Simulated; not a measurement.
# Density of states of ionic liquid MMIM+ BF₄- at 450 K

Ionic liquid MMIM+ BF₄- at 450 K. The cell, 105 atoms, is a snapshot of molecular dynamics with a classical force field. A PBE calculation by the program (a plane-wave cutoff of 420 eV and the Γ point alone). The curves show what each element contributes.

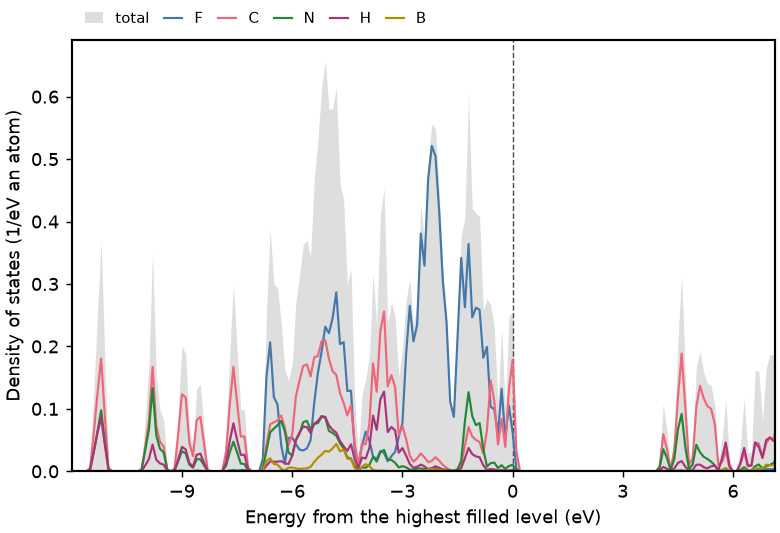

The gap between the highest filled and the lowest empty level is 4.1 eV. Only the Γ point was run; other k-points may narrow this a little. The uppermost 1.5 eV of filled states are mostly F p (about 60 %), then C p (25 %). In the first eV above the gap, C p has the largest share (about 60 %). Above the gap the curves fall short of the total, since atomic orbitals describe the empty states only in part. Gaps from PBE are as a rule too small. This cell is one sample of the disorder; single levels at the edges of the gap, and with them its width, differ from sample to sample.

Cost of the run (SCF and DOS, PBE+D3(BJ), BH9C5N2F4, 105 atoms, k-mesh 1×1×1, cutoff 420 eV): 4.7 s of wall time on 8 threads of Intel Xeon Platinum 8488C (Sapphire Rapids), shared host.
